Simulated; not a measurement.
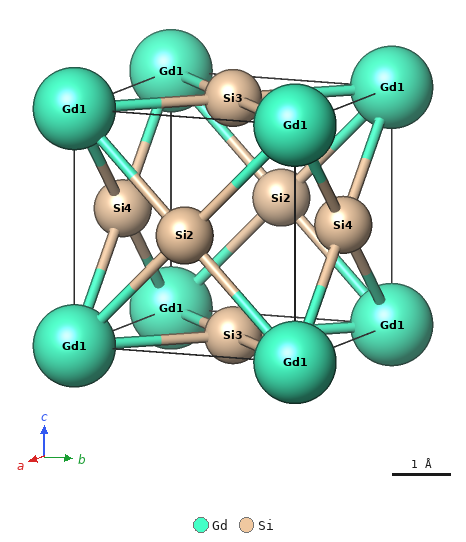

Figure 1. The structure (ball-and-stick view of the cell of the calculation, seen slightly off an axis; atoms are numbered from 1 in the order of the input).

## Run report: GdSi3, single-point calculation

The run: single-point calculation of GdSi3 (Pm-3m, 4 atoms in the cell). Method and program: DFT PBE+U, scalar-relativistic, plane waves, PAW, Ueff = 6 eV on Gd f, spin-polarised.

The structure was built on a prototype by a generator; it need not be a known phase. It belongs to a series of runs on one base structure; here: coarse mesh, to find the state of the open shells. Figures and captions count atoms from 1; the log counts them from 0 in places.

The input
```yaml
crystal:
  lattice:
    - [4.2073943815, 0.0, 0.0]
    - [0.0, 4.2073943815, 0.0]
    - [0.0, 0.0, 4.2073943815]
  atoms:
    - { symbol: Gd, position: [0.0, 0.0, 0.0], spin: 7.0 }
    - { symbol: Si, position: [0.0, 0.5, 0.5] }
    - { symbol: Si, position: [0.5, 0.5, 0.0] }
    - { symbol: Si, position: [0.5, 0.0, 0.5] }
basis:
  ecutwfc: 420
  ecutrho_ratio: 4
kpoints:
  mp_grid: { grid: [3, 3, 3] }
hamiltonian:
  xc: pbe
  hubbard: { sites: [{ species: Gd, l: f, u_eff: 6.0 }] }
scf:
  occupations: { method: gaussian, width: 0.05 }
output:
  forces: true
  stress: true
  eigenvalues: true
  populations: true
  hubbard: { sites: [{ species: Gd, l: f }] }
magnetization:
  spin_polarized: true
```

Run as:
```bash
dft run input.yaml --threads 2 --pin off --max-ram 2662MiB --backend cpu --events-out ev --progress --plain --runs-dir out
```

Log
```
Gd: projections on atomic orbitals take those of the free atom [Kr 4d10] 4f7 5s2 5p6 5d1 6s2, of charge +0.00 (hamiltonian.pseudopotentials.projection_atoms); the dataset's partial waves leave at most 2.5e-4 of an orbital's norm unspanned inside its sphere
Si: projections on atomic orbitals take those of the free atom [Ne] 3s2 3p2, of charge +0.00 (hamiltonian.pseudopotentials.projection_atoms); the dataset's partial waves leave at most 6.1e-8 of an orbital's norm unspanned inside its sphere
Engine: dft, aarch64-unknown-linux-gnu
Pseudopotentials: kind: paw
Pseudopotential: Gd, paw, valence charge 18, recommended cutoff 420 eV (normal), Gd.paw
Pseudopotential: Si, paw, valence charge 4, recommended cutoff 420 eV (normal), Si.paw
Functional definition: PBE
  parameter kappa = 0.804
  parameter beta = 0.06672455060314922
  exchange = pbe_x(kappa = kappa, mu = beta*pi^2/3)
  correlation = pbe_c(beta = beta)
Crystal: 4 atoms, lattice volume = 74.480 Å³
Basis set: ecut = 420 eV, 1419 PW (Γ), exchange–correlation on 60×60×60 points (8 copies of the dense FFT grid, shifted against one another)
Bands: 23, of which v1, the nominal top of the filled ones, is band 15 counted from 1 (14 counted from 0)
Symmetry: 48 space group operations
Space group: Pm-3m (ITA 221), of the structure as read, at distance tolerance 4.2e-5 Å
Magnetic group: BNS 221.92 (UNI 1594), of the structure as read, at distance tolerance 4.2e-5 Å
k-points: 4 of 27
Non-local potential: Gd, projectors of the file, l = 0: 3, l = 1: 2, l = 2: 2, l = 3: 3
Non-local potential: Si, projectors of the file, l = 0: 2, l = 1: 2, l = 2: 2
PAW form: soft (Blöchl's): semilocal exchange-correlation on the pseudo side does not see the compensation charge
PAW one-centre angular grid: Gd, 590 points (default); XC on 64 Gauss nodes
PAW one-centre angular grid: Si, 110 points (default); XC on 64 Gauss nodes
Initial density: superposition of atomic densities (chi_scale 0.1, normalization cell, long waves kept (reshape's long-wave potential 0.00 eV rms))
Starting moments: Σ|m| = 7 μB on 1 of 4 sites
Initial wavefunctions: pseudopotential atomic-orbital guess
Functional: x = pbe(κ = 0.804, μ = 0.2195149727645171), c = pbe(β = 0.06672455060314922)
SCF iter   1: F=—  HF=-11239.982631 eV  |F-HF|=—  |Δ(HF+E_count)|=         —  Δρ=3.72e-2 (↑1.46e-2 ↓3.72e-2)  dr2=1.28e0  dr2_m=2.52e-1  M=6.815 μB ∫|m|=7.183 μB  β_m=0.30  ethr=3.10e-3  ⟨swp⟩=5.6  Hψ=916  notcnv=0
Mixer restart at iter 1: flushing history
preconditioner: auto → Resta (q_TF=auto, 2.345 Å⁻¹)  ε∞=5.0  [insulator: Δε(μ)=0.529 eV  Ē_g=11.365 eV  σ=0.050 eV  W_gap=0.58  n_scr=18 (ndim 8)  ℏωp=22.8 eV  f_vac=0.000  D(μ)=4.91/eV (n_scr^D=56)  ε∞_Penn≈5.0]
spin=Collinear: Resta preconditioning applied to the charge; magnetization (m = ρ↑ − ρ↓) channel mixes plain (no charge-response kernel on spin).
SCF iter   2: F=—  HF=-11240.121760 eV  |F-HF|=—  |Δ(HF+E_count)|=   1.39e-1  Δρ=2.80e-2 (↑1.17e-2 ↓2.80e-2)  dr2=6.39e-1  dr2_m=1.71e-1  M=6.815 μB ∫|m|=7.200 μB  β_m=0.64  ethr=3.10e-3  ⟨swp⟩=2.4  Hψ=311  notcnv=0  defer=14
SCF iter   3: F=—  HF=-11240.433055 eV  |F-HF|=—  |Δ(HF+E_count)|=   3.11e-1  Δρ=3.85e-3 (↑3.85e-3 ↓3.62e-3)  dr2=5.42e-2  dr2_m=5.84e-5  M=6.815 μB ∫|m|=7.244 μB  β_m=0.56  ethr=2.13e-3  ⟨swp⟩=2.2  Hψ=324  notcnv=0  defer=15
SCF iter   4: F=—  HF=-11240.416559 eV  |F-HF|=—  |Δ(HF+E_count)|=   1.65e-2  Δρ=1.02e-3 (↑1.02e-3 ↓9.00e-4)  dr2=3.04e-3  dr2_m=1.58e-4  M=6.815 μB ∫|m|=7.249 μB  β_m=0.71  ethr=1.81e-4  ⟨swp⟩=3.6  Hψ=470  notcnv=0  defer=13
SCF iter   5: F=—  HF=-11240.416582 eV  |F-HF|=—  |Δ(HF+E_count)|=   2.28e-5  Δρ=2.62e-4 (↑2.62e-4 ↓2.38e-4)  dr2=1.04e-4  dr2_m=1.39e-5  M=6.815 μB ∫|m|=7.248 μB  β_m=0.85  ethr=1.01e-5  ⟨swp⟩=2.5  Hψ=344  notcnv=0  defer=13
SCF iter   6: F=—  HF=-11240.416673 eV  |F-HF|=—  |Δ(HF+E_count)|=   9.07e-5  Δρ=5.88e-5 (↑5.43e-5 ↓5.88e-5)  dr2=6.21e-6  dr2_m=5.51e-8  M=6.815 μB ∫|m|=7.248 μB  β_m=0.93  ethr=3.47e-7  ⟨swp⟩=2.1  Hψ=286  notcnv=0  defer=13
SCF iter   7: F=—  HF=-11240.416673 eV  |F-HF|=—  |Δ(HF+E_count)|=   1.84e-7  Δρ=8.66e-6 (↑8.66e-6 ↓8.66e-6)  dr2=2.01e-7  dr2_m=4.44e-9  M=6.815 μB ∫|m|=7.247 μB  β_m=0.96  ethr=2.07e-8  ⟨swp⟩=2.4  Hψ=284  notcnv=0  defer=13
SCF iter   8: F=-11240.416673 eV  HF=-11240.416673 eV  |F-HF|=3.73e-9  |Δ(HF+E_count)|=   1.73e-7  Δρ=2.65e-6 (↑2.65e-6 ↓2.17e-6)  dr2=1.57e-8  dr2_m=4.81e-10  M=6.815 μB ∫|m|=7.247 μB  ethr=3.33e-10  ⟨swp⟩=7.8  Hψ=935  notcnv=0
SCF 1 converged in 8 iterations: F = -11240.416673 eV  dr2 = 1.57e-8
  greatest PAW one-centre occupation: 0.998 electrons in one spin orbital (limit 2), on the Gd atom at site 0 (counted from 0), in its partial waves of l = 0
SCF converged after 8 iterations
Magnetization: 6.8148 μB (18.4074 up, 11.5926 down)
Absolute magnetization: 7.2475 μB (∫|ρ↑−ρ↓|, with the PAW one-centre terms)
Spin contamination: 0.1763 ħ² per cell (⟨S²⟩ above its minimum at these occupations)
Per-site moments (μB) at R_I (Å): [(6.98458580955519, 1.2272193030424925), (-0.055115460286131596, 1.2272193030424925), (-0.05511546028613196, 1.2272193030424925), (-0.055115460286130596, 1.2272193030424925)]
Free energy (F): -11240.416673 eV
Harris-Foulkes:  -11240.416673 eV  (|F-HF|=3.73e-9)
Internal energy: -11240.410541 eV  (E = F + TS)
E sigma→0 (E₀):  -11240.413607 eV
Entropy (-TS):   -0.006132 eV (-1.533 meV/atom)
Fermi energy:    12.132710 eV
--- Per-component energies (eV) ---
  E_band       = 8.477705
  E_kinetic    = 524.553857
  E_local      = -2463.929341  (includes V_loc(G=0)·N_el)
  E_nonlocal   = 360.951572
  E_hartree    = 1055.379762
  E_xc         = -401.479449
  E_vxc        = -396.613072  (∫ρ·V_xc dr)
  E_hubbard    = 0.189482  (on-site DFT+U / exact-exchange correction)
  E_vhub       = -20.760725  (the Hubbard potential's part of the band-sum identity)
  E_paw        = -7983.590133  (= ΣΔE_a)
  E_vpaw       = -106.486797  (= ΣTr[D̂ρ^β])
  E_aug_tail   = 0.000022  (compensation charges beyond the density's cutoff)
  E_ewald      = -2332.486313
  E_smearing   = -0.006132  (= −TS)
  E_closure    = 0.000000  (closes the sum)
  Σ components = -11240.416673   (vs F -11240.416673, Δ=0.00e0)
--- Forces (eV/Å), atoms counted from 1 ---
  atom   1  Gd    -0.00000000     0.00000000     0.00000000
  atom   2  Si     0.00000000     0.00000000    -0.00000000
  atom   3  Si     0.00000000     0.00000000     0.00000000
  atom   4  Si     0.00000000     0.00000000    -0.00000000
  max |Σ_I F_I| component: 2.66e-30 eV/Å
--- Stress (GPa, compression-positive) ---
       -2.727380       0.000000      -0.000000
        0.000000      -2.727380       0.000000
        0.000000       0.000000      -2.727380
  P = ⅓ Tr σ = -2.7274 GPa (-27.274 kbar)
--- Band table (eV; the first three rows and the last of 8) ---
  k-point 0 ↑: bands = ["-33.4209", "-10.8695", "-10.8695", "-10.8695", "-0.0452", "3.8684", "3.8684", "3.8684", "3.8809", "3.8809", "3.8809", "3.9013", "6.1124", "6.1124", "8.4773", "8.4773", "8.4773", "12.6522", "12.6522", "12.6522", "12.9118", "13.6629", "13.6629"]
  k-point 1 ↑: bands = ["-33.4185", "-10.9740", "-10.8594", "-10.8594", "0.9603", "3.6310", "3.8091", "3.8748", "3.8748", "3.8934", "3.9044", "3.9044", "3.9458", "7.0196", "8.2522", "8.2522", "9.8732", "10.4168", "11.3735", "11.3735", "13.0432", "14.1328", "14.6347"]
  k-point 2 ↑: bands = ["-33.4161", "-10.9595", "-10.9541", "-10.8498", "1.7735", "3.7489", "3.7645", "3.8756", "3.8830", "3.8876", "3.8965", "3.9100", "4.4524", "4.5184", "7.7458", "8.7591", "9.7909", "9.8519", "12.3033", "12.3681", "12.5612", "13.0991", "14.4775"]
  k-point 3 ↓: bands = ["-30.3463", "-8.7899", "-8.7763", "-8.7763", "2.4970", "4.3369", "4.3369", "6.6759", "8.5113", "8.5113", "8.8305", "13.6471", "13.6471", "14.4583", "14.6003", "14.9173", "14.9173", "15.1520", "15.1776", "15.2833", "15.2833", "15.8660", "15.8660"]
Occupation matrices written to [file]
--- Löwdin populations: 4 sites ---
  site symbol       q [e]    m [muB]
     0     Gd     18.0258     7.0618
     1     Si      3.9327    -0.0776
     2     Si      3.9327    -0.0776
     3     Si      3.9327    -0.0776
  spilling = 0.005873 (of n_electrons = 30.000000)
--- Occupation matrices: 1 shell (run DFT+U table (all-electron-ortho-atomic); ε = 1.16e-3) ---
  Gd0 f_4F: site group Oh (m-3m)
  Gd0 f_4F up     Tr n = 6.9914  λ = 0.998 0.998 0.998 0.999 0.999 0.999 0.999  [7× z3 0.14 (T1u 0.43) T1u(0.43)]
  Gd0 f_4F dn     Tr n = 0.0551  λ = 0.002 0.006 0.006 0.006 0.012 0.012 0.012  [xyz 1.00 (A2u 1.00) A2u(1.00) | 3× z3 0.33 (T1u 1.00) T1u(1.00) | 3× z(x2-y2) 0.33 (T2u 1.00) T2u(1.00)]
  Tr n, λ and their labels are of the run-group-symmetrised matrices; stabiliser: 48 of 96 elements of G0×{1,Θ} (closed), max defect 3.9e-15 at τ = 2.5e-4
```

File populations.tsv
```
# site	symbol	l	j	q_up	q_dn
# orbitals = lowdin
# n_electrons = 30.000000
# spilling = 0.005873
# projection_atom_Gd: [Kr 4d10] 4f7 5s2 5p6 5d1 6s2
# projection_atom_Si: [Ne] 3s2 3p2
0	Gd	0_5S	-	0.975119	0.978597
0	Gd	0_6S	-	0.208878	0.193801
0	Gd	1_5P	-	2.984745	2.977957
0	Gd	2_5D	-	1.380914	1.267561
0	Gd	3_4F	-	6.994161	0.064094
1	Si	0_3S	-	0.692614	0.710785
1	Si	1_3P	-	1.234925	1.294335
2	Si	0_3S	-	0.692614	0.710785
2	Si	1_3P	-	1.234925	1.294335
3	Si	0_3S	-	0.692614	0.710785
3	Si	1_3P	-	1.234925	1.294335
```

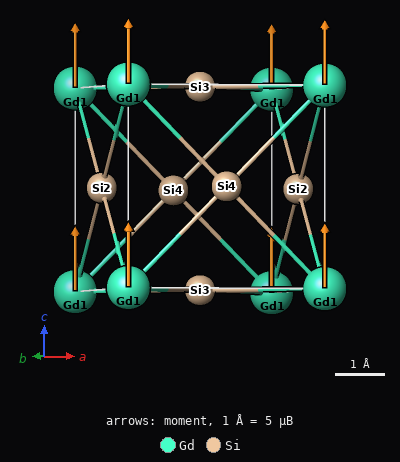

Figure 2. Magnetic moments of the sites as orange arrows (ball-and-stick view of the cell of the calculation, seen at an oblique angle; atoms are numbered from 1 in the order of the input); small moments hardly show. The run is collinear, so the axis drawn is arbitrary. Site moments: Gd1 (6.98 μB); all 3 Si atoms (−0.06 μB). They are counted near the atoms and needn't add up to the moment of the cell.

Key numbers

| quantity | value |
| --- | --- |
| outcome | converged |
| space group (tolerance 0.01 Å) | Pm-3m (221) |
| electrons treated | 30 |
| free energy | −11240.4167 eV |
| Fermi energy | 12.133 eV |
| gap on the k-point mesh | none (metallic) |
| net moment of the cell | 6.81 μB |
| integrated absolute moment | 7.25 μB |
| pressure | −2.73 GPa |
| largest force (length of the vector) | under 0.001 eV/Å |
| hardware | 2 threads of Arm Neoverse V2, 24 GiB of memory available, shared host |
| wall time | 1.7 s (CPU time 3 s) |
| peak memory | 0.36 GiB |

The k-point mesh is coarse (a preliminary or cheap run), so energies and forces are approximate. DFT+U on an f shell has many self-consistent states, and spin–orbit coupling is left out here.
